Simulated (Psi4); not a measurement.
**Excited-state calculation of ZnH$_{2}$**

The run: excited-state calculation of ZnH$_{2}$. Method and program: CIS/pcseg-3, RHF (Psi4 1.11).

The geometry comes from this level: GFN2-xTB.

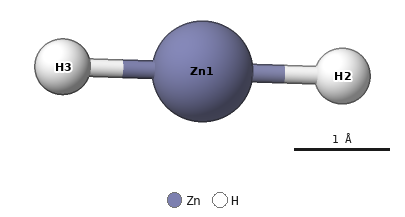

Fig. 1: The structure as given in the input (ball-and-stick view, seen at a tilt; atoms are numbered from 1 in the order of the input). Sticks mark near contacts.

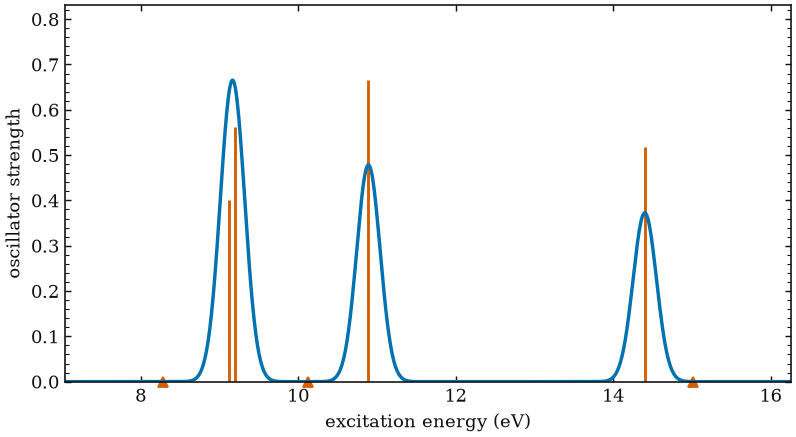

Fig. 2: Computed excitations as sticks (degenerate states added up, dark ones marked on the axis), with a Gaussian envelope of 0.35 eV full width at half maximum, scaled to the tallest. Of the 8 states the lowest lies at 8.28 eV (f = 0.000); the strongest line is at 10.89 eV, or 114 nm (f = 0.666).

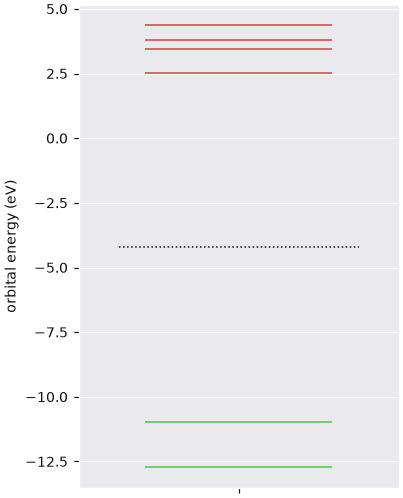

Fig. 3: Orbital energies near the frontier (SCF reference); the dotted line parts filled from empty levels, and levels within 0.02 eV of each other stand side by side. Highest filled −10.97 eV, lowest empty 2.53 eV, 13.50 eV apart.

The input that produced these results follows, with the program's output.

Input file (calc.py)
```python
import psi4

psi4.set_memory(1600000000)
psi4.set_num_threads(1)
psi4.set_output_file('h2zn.out', False)

with open('h2zn.xyz') as f:
    atoms = ''.join(f.readlines()[2:])
molecule = psi4.geometry('0 1\n' + atoms + '')

psi4.set_options(dict(basis='pcseg-3', save_jk=True))

from psi4.driver.procrouting.response.scf_response import tdscf_excitations
result, w = psi4.energy("scf", molecule=molecule, return_wfn=True)
states = tdscf_excitations(w, states=8, tda=True)
for k, s in enumerate(states, 1):
    print(f"root {k}: {s['EXCITATION ENERGY'] * 27.211386:.4f} eV  f = {s['OSCILLATOR STRENGTH (LEN)']:.4f}  {s['SYMMETRY']}")
print('E =', round(result, 9))
for k, v in sorted(psi4.core.scalar_variables().items()):
    print(f'{k:45s} {v:18.10f}')
```

File h2zn.xyz
```
3
H2Zn
Zn     0.000210     0.000120    -0.000080
H     -0.018120    -0.022340     1.498900
H      0.017920     0.022220    -1.498820
```

Launched with:
```bash
python calc.py
```

Log
```
Psi4 1.11 release

   => Loading Basis Set <=

    Name: PCSEG-3
    Role: ORBITAL
    Keyword: BASIS

         ---------------------------------------------------------
                                   SCF
                              RHF Reference
                        1 Threads,   1525 MiB Core
         ---------------------------------------------------------

  ==> Geometry <==

    Molecular point group: cs
    Full point group: Cs

    Geometry (in Angstrom), charge = 0, multiplicity = 1:

       Center              X                  Y                   Z               Mass
    ------------   -----------------  -----------------  -----------------  -----------------
         ZN          -0.000010956833    -0.000003667973     0.000000000000    63.929142010000
         H            0.027095053414     1.499011590491     0.000000000000     1.007825032230
         H           -0.026400031037    -1.498778920792     0.000000000000     1.007825032230

  Running in cs symmetry.

  Rotational constants: A = 67968048.17739  B =      3.72135  C =      3.72135 [cm^-1]
  Rotational constants: A = 2037630822856.24170  B = 111563.26498  C = 111563.25887 [MHz]
  Nuclear repulsion =   21.355811379207459

  Charge       = 0
  Multiplicity = 1
  Electrons    = 32
  Nalpha       = 16
  Nbeta        = 16

  ==> Algorithm <==

  SCF Algorithm Type is DF.
  DIIS enabled.
  MOM disabled.
  Fractional occupation disabled.
  Guess Type is SAD.
  Energy threshold   = 1.00e-06
  Density threshold  = 1.00e-06
  Integral threshold = 1.00e-12

  ==> Primary Basis <==

  Basis Set: PCSEG-3
    Blend: PCSEG-3
    Number of shells: 44
    Number of basis functions: 158
    Number of Cartesian functions: 203
    Spherical Harmonics?: true
    Max angular momentum: 5

   => Loading Basis Set <=

    Name: (PCSEG-3 AUX)
    Role: JKFIT
    Keyword: DF_BASIS_SCF

  ==> Integral Setup <==

  DFHelper Memory: AOs need 0.063 GiB; user supplied 1.118 GiB.
  SCF_SUBTYPE=INCORE selected. In-core MEM_DF algorithm will be used.
  Using in-core AOs.

  ==> MemDFJK: Density-Fitted J/K Matrices <==

    J tasked:                   Yes
    K tasked:                   Yes
    wK tasked:                   No
    Memory [MiB]:              1144
    Algorithm:                 Core
    Schwarz Cutoff:           1E-12
    Mask sparsity (%):       1.3620
    Fitting Condition:        1E-10

   => Auxiliary Basis Set <=

  Basis Set: (PCSEG-3 AUX)
    Blend: DEF2-UNIVERSAL-JKFIT
    Number of shells: 70
    Number of basis functions: 300
    Number of Cartesian functions: 417
    Spherical Harmonics?: true
    Max angular momentum: 6

  Minimum eigenvalue in the overlap matrix is 1.7215153047E-04.
  Reciprocal condition number of the overlap matrix is 2.8662940787E-05.
    Using symmetric orthogonalization.

  ==> Pre-Iterations <==

  SCF Guess: Superposition of Atomic Densities via on-the-fly atomic UHF (no occupation information).

   -------------------------
    Irrep   Nso     Nmo
   -------------------------
     A'       101     101
     A"        57      57
   -------------------------
    Total     158     158
   -------------------------

  ==> Iterations <==

                           Total Energy        Delta E     RMS |[F,P]|

   @DF-RHF iter SAD: -1774.95455144075277   -1.77495e+03   0.00000e+00
    Occupation by irrep:
             Ap   App
    DOCC [    14,    2 ]
    NA   [    14,    2 ]
    NB   [    14,    2 ]

   @DF-RHF iter   1: -1776.99542085670214   -2.04087e+00   3.08421e-02 ADIIS/DIIS
    Occupation by irrep:
             Ap   App
    DOCC [    12,    4 ]
    NA   [    12,    4 ]
    NB   [    12,    4 ]

   @DF-RHF iter   2: -1747.71063713290278    2.92848e+01   8.19507e-02 ADIIS/DIIS
   @DF-RHF iter   3: -1778.45591895507664   -3.07453e+01   1.76012e-02 ADIIS/DIIS
   @DF-RHF iter   4: -1778.94825511350450   -4.92336e-01   9.61283e-04 ADIIS/DIIS
   @DF-RHF iter   5: -1778.95184502900725   -3.58992e-03   3.93050e-04 ADIIS/DIIS
   @DF-RHF iter   6: -1778.95226570694717   -4.20678e-04   2.56463e-05 DIIS
   @DF-RHF iter   7: -1778.95227266403504   -6.95709e-06   8.81682e-06 DIIS
   @DF-RHF iter   8: -1778.95227328454803   -6.20513e-07   1.07875e-06 DIIS
   @DF-RHF iter   9: -1778.95227329181057   -7.26254e-09   2.32910e-07 DIIS
  Energy and wave function converged.

  ==> Post-Iterations <==

    Orbital Energies [Eh]
    ---------------------

    Doubly Occupied:

       1Ap  -353.250551     2Ap   -44.342562     3Ap   -38.908193
       1App  -38.908192     4Ap   -38.905006     5Ap    -5.659118
       6Ap    -3.863633     2App   -3.863633     7Ap    -3.862275
       3App   -0.812087     8Ap    -0.812087     9Ap    -0.810724
      10Ap    -0.804847     4App   -0.804847    11Ap    -0.467743
      12Ap    -0.403301

    Virtual:

      13Ap     0.093023    14Ap     0.126677    15Ap     0.140209
       5App    0.160242    16Ap     0.160242    17Ap     0.253286
      18Ap     0.363660     6App    0.363660     7App    0.383908
      19Ap     0.383908    20Ap     0.489607    21Ap     0.549989
       8App    0.557553    22Ap     0.557554    23Ap     0.658750
      24Ap     0.696459     9App    0.754781    25Ap     0.754781
      26Ap     0.853807    27Ap     1.000783    28Ap     1.161289
      10App    1.161289    29Ap     1.188065    30Ap     1.314452
      11App    1.314453    31Ap     1.318392    12App    1.389679
      32Ap     1.389679    33Ap     1.642462    13App    1.646973
      34Ap     1.646976    35Ap     1.929603    14App    1.929603
      36Ap     1.931459    15App    1.931460    16App    2.149318
      37Ap     2.149318    17App    2.182044    38Ap     2.182045
      39Ap     2.204294    40Ap     2.396353    18App    2.396353
      41Ap     2.610118    42Ap     2.623185    43Ap     2.667457
      19App    2.667457    44Ap     2.721005    20App    2.721006
      45Ap     2.802647    46Ap     3.130694    21App    3.417819
      47Ap     3.417819    48Ap     3.708518    22App    4.249085
      49Ap     4.249085    50Ap     4.315880    23App    4.315880
      51Ap     4.469373    52Ap     4.911451    24App    4.926223
      53Ap     4.926224    54Ap     5.297383    25App    5.297383
      55Ap     5.327000    26App    5.327000    56Ap     5.561835
      57Ap     5.725509    58Ap     6.036527    27App    6.280298
      59Ap     6.280298    60Ap     6.289628    28App    6.289628
      29App    6.325684    61Ap     6.325684    62Ap     6.486183
      30App    6.586647    63Ap     6.586648    64Ap     7.833252
      31App    7.833252    32App    7.921275    65Ap     7.921275
      33App    7.989992    66Ap     7.989992    34App    7.997455
      67Ap     7.997455    35App    8.084295    68Ap     8.084295
      69Ap     8.091275    36App    8.215793    70Ap     8.215793
      71Ap     8.264822    37App    8.283500    72Ap     8.283519
      73Ap     8.794471    74Ap     9.380774    38App    9.633528
      75Ap     9.633528    76Ap     9.634183    39App    9.634183
      40App    9.689143    77Ap     9.689143    78Ap     9.706899
      41App    9.706899    42App   10.245995    79Ap    10.245995
      43App   10.382567    80Ap    10.382567    81Ap    11.227826
      82Ap    11.692322    44App   17.545200    83Ap    17.545200
      84Ap    17.550512    45App   17.550512    46App   17.553966
      85Ap    17.553966    86Ap    17.560687    47App   17.560687
      48App   17.602049    87Ap    17.602049    88Ap    17.698497
      49App   19.672835    89Ap    19.672835    90Ap    19.721898
      50App   19.721898    91Ap    19.968080    92Ap    20.347977
      93Ap    25.934799    51App   25.934799    52App   25.941142
      94Ap    25.941142    95Ap    25.962212    53App   25.962212
      54App   26.099564    96Ap    26.099564    97Ap    26.353820
      55App   27.230857    98Ap    27.230857    56App   27.265299
      99Ap    27.265299    57App   27.487417   100Ap    27.487417
     101Ap    27.942500

    Final Occupation by Irrep:
             Ap   App
    DOCC [    12,    4 ]
    NA   [    12,    4 ]
    NB   [    12,    4 ]

  @DF-RHF Final Energy: -1778.95227329181057

   => Energetics <=

    Nuclear Repulsion Energy =             21.3558113792074593
    One-Electron Energy =               -2527.6588816703401790
    Two-Electron Energy =                 727.3507969993220286
    Total Energy =                      -1778.9522732918107977

Computation Completed

Properties will be evaluated at   0.000000,   0.000000,   0.000000 [a0]

Properties computed using the SCF density matrix

 Multipole Moments:

 ------------------------------------------------------------------------------------
     Multipole            Electronic (a.u.)      Nuclear  (a.u.)        Total (a.u.)
 ------------------------------------------------------------------------------------

 L = 1.  Multiply by 2.5417464519 to convert [e a0] to [Debye]
 Dipole X            :         -0.0012401            0.0006922           -0.0005479
 Dipole Y            :         -0.0004306            0.0002317           -0.0001989
 Dipole Z            :          0.0000000            0.0000000            0.0000000
 Magnitude           :                                                    0.0005828

 ------------------------------------------------------------------------------------

	total time  =          2 seconds =       0.03 minutes

******************************************************************************************
**********                               WARNING                                **********
**********       The names of excited state variables changed between 1.5       **********
**********     and 1.6. For a quick solution, remove the symmetry specifier     **********
**********   from the variable name. For full details, see 'Notes on Psivars'   **********
**********                        in the documentation.                         **********
******************************************************************************************

         ---------------------------------------------------------
                         TDSCF excitation energies
         ---------------------------------------------------------

  ==> Options <==

     Residual threshold  : 1.0000e-04
     Initial guess       : denominators
     Reference           : RHF
     Solver type         : TDA (Davidson)

  ==> Requested Excitations <==

      4 singlet states with Ap symmetry
      4 singlet states with App symmetry

  ==> Seeking the lowest 4 singlet states with Ap symmetry

                         Generalized Davidson Solver

  ==> Options <==

    Max number of iterations        = 60
    Eigenvector tolerance           = 1.0000e-04
    Max number of expansion vectors = 800

  => Iterations <=
                           Max[D[value]]     Max[|R|]   # vectors
  DavidsonSolver iter   1:   3.74587e-01  6.17897e-02     16
  DavidsonSolver iter   2:   4.55220e-03  3.09253e-02     20
  DavidsonSolver iter   3:   3.06462e-04  9.61681e-03     24
  DavidsonSolver iter   4:   6.31636e-05  2.58253e-03     28
  DavidsonSolver iter   5:   2.62906e-06  6.18081e-04     32
  DavidsonSolver iter   6:   6.93219e-08  1.29987e-04     36
  DavidsonSolver iter   7:   1.48530e-09  3.10439e-05     37      Converged

  ==> Seeking the lowest 4 singlet states with App symmetry

                         Generalized Davidson Solver

  ==> Options <==

    Max number of iterations        = 60
    Eigenvector tolerance           = 1.0000e-04
    Max number of expansion vectors = 800

  => Iterations <=
                           Max[D[value]]     Max[|R|]   # vectors
  DavidsonSolver iter   1:   5.53529e-01  1.48460e-01     16
  DavidsonSolver iter   2:   1.04209e-02  3.83122e-02     20
  DavidsonSolver iter   3:   1.52495e-03  3.50622e-02     24
  DavidsonSolver iter   4:   6.72201e-04  1.57365e-02     28
  DavidsonSolver iter   5:   6.56653e-05  4.39211e-03     32
  DavidsonSolver iter   6:   3.13631e-06  7.02107e-04     35
  DavidsonSolver iter   7:   9.51005e-08  8.81468e-05     37      Converged

******************************************************************************************
**********                               WARNING                                **********
**********  Length-gauge rotatory strengths are **NOT** gauge-origin invariant  **********
******************************************************************************************

                                    Excitation Energy         Total Energy        Oscillator Strength             Rotatory Strength
     #   Sym: GS->ES (Trans)        au              eV              au          au (length)    au (velocity)    au (length)    au (velocity)
    ---- -------------------- --------------- --------------- --------------- --------------- --------------- --------------- ---------------
     1      Ap->Ap (1 Ap)      0.30436         8.28212        -1778.64791      0.0000          0.0000          0.0000         -0.0000
     2     Ap->App (1 App)     0.30436         8.28212        -1778.64791      0.0000          0.0000          0.0000         -0.0000
     3      Ap->Ap (1 Ap)      0.33508         9.11786        -1778.61720      0.4012          0.1933          0.0000         -0.0000
     4      Ap->Ap (1 Ap)      0.33815         9.20144        -1778.61413      0.5612          0.6005          0.0000         -0.0000
     5      Ap->Ap (1 Ap)      0.37203         10.12345       -1778.58024      0.0000          0.0000          0.0000         -0.0000
     6     Ap->App (1 App)     0.40031         10.89312       -1778.55196      0.6656          0.1231          0.0000         -0.0000
     7     Ap->App (1 App)     0.52930         14.40292       -1778.42298      0.5185          0.2307          0.0000         -0.0000
     8     Ap->App (1 App)     0.55191         15.01812       -1778.40037      0.0000          0.0000          0.0000         -0.0000

Contributing excitations
Only contributions with abs(coeff) > 1.00e-01 will be printed:

Excited State    1 (1 Ap):   0.30436 au   149.70 nm f = 0.0000
  Sums of squares: Xssq =  1.000000e+00
     12ap  ->  16ap    -0.994434 (98.890%)

Excited State    2 (1 App):   0.30436 au   149.70 nm f = 0.0000
  Sums of squares: Xssq =  1.000000e+00
     12ap  ->   5app     0.994439 (98.891%)

Excited State    3 (1 Ap):   0.33508 au   135.98 nm f = 0.4012
  Sums of squares: Xssq =  1.000000e+00
     12ap  ->  13ap    -0.950970 (90.434%)
     12ap  ->  14ap     0.248864 ( 6.193%)
     12ap  ->  17ap     0.144046 ( 2.075%)

Excited State    4 (1 Ap):   0.33815 au   134.74 nm f = 0.5612
  Sums of squares: Xssq =  1.000000e+00
     11ap  ->  15ap     0.304058 ( 9.245%)
     12ap  ->  13ap     0.283401 ( 8.032%)
     12ap  ->  14ap     0.886456 (78.580%)
     12ap  ->  17ap     0.176205 ( 3.105%)

Excited State    5 (1 Ap):   0.37203 au   122.47 nm f = 0.0000
  Sums of squares: Xssq =  1.000000e+00
     11ap  ->  13ap     0.343755 (11.817%)
     11ap  ->  14ap    -0.478400 (22.887%)
     11ap  ->  17ap    -0.141799 ( 2.011%)
     12ap  ->  15ap    -0.789308 (62.301%)

Excited State    6 (1 App):   0.40031 au   113.82 nm f = 0.6656
  Sums of squares: Xssq =  1.000000e+00
     11ap  ->   5app     0.985732 (97.167%)

Excited State    7 (1 App):   0.52930 au   86.08 nm f = 0.5185
  Sums of squares: Xssq =  1.000000e+00
      8ap  ->   5app    -0.146619 ( 2.150%)
      9ap  ->   5app     0.299239 ( 8.954%)
     11ap  ->   8app     0.148512 ( 2.206%)
     12ap  ->   6app    -0.916944 (84.079%)
      3app  ->  16ap    -0.146620 ( 2.150%)

Excited State    8 (1 App):   0.55191 au   82.56 nm f = 0.0000
  Sums of squares: Xssq =  1.000000e+00
     10ap  ->   5app     0.158254 ( 2.504%)
     12ap  ->   7app    -0.973482 (94.767%)
      4app  ->  16ap     0.158255 ( 2.504%)

******************************************************************************************
**********                               WARNING                                **********
**********       The names of excited state variables changed between 1.5       **********
**********     and 1.6. For a quick solution, remove the symmetry specifier     **********
**********   from the variable name. For full details, see 'Notes on Psivars'   **********
**********                        in the documentation.                         **********
******************************************************************************************
```

Standard output
```
root 1: 8.2821 eV  f = 0.0000  Ap
root 2: 8.2821 eV  f = 0.0000  App
root 3: 9.1179 eV  f = 0.4012  Ap
root 4: 9.2014 eV  f = 0.5612  Ap
root 5: 10.1234 eV  f = 0.0000  Ap
root 6: 10.8931 eV  f = 0.6656  App
root 7: 14.4029 eV  f = 0.5185  App
root 8: 15.0181 eV  f = 0.0000  App
E = -1778.952273292
CURRENT ENERGY                                  -1778.9522732918
CURRENT REFERENCE ENERGY                        -1778.9522732918
DD SOLVATION ENERGY                                 0.0000000000
HF KINETIC ENERGY                                1781.0173264803
HF POTENTIAL ENERGY                             -3559.9695997721
HF TOTAL ENERGY                                 -1778.9522732918
HF VIRIAL RATIO                                     1.9988405204
NUCLEAR REPULSION ENERGY                           21.3558113792
ONE-ELECTRON ENERGY                             -2527.6588816703
PCM POLARIZATION ENERGY                             0.0000000000
PE ENERGY                                           0.0000000000
SCF ITERATION ENERGY                            -1778.9522732918
SCF ITERATIONS                                      9.0000000000
SCF TOTAL ENERGY                                -1778.9522732918
TWO-ELECTRON ENERGY                               727.3507969993
```

Summary

- outcome: converged
- total energy: −1778.952273 hartree
- basis functions: 158
- HOMO of the SCF reference: −10.97 eV
- LUMO of the SCF reference: 2.53 eV
- lowest excitation: 8.28 eV
- hardware: 1 thread of INTEL XEON PLATINUM @ 2.10GHz (Emerald Rapids), 24 GiB of memory available, shared host
- wall time: 5.1 s
- peak memory: 0.36 GiB
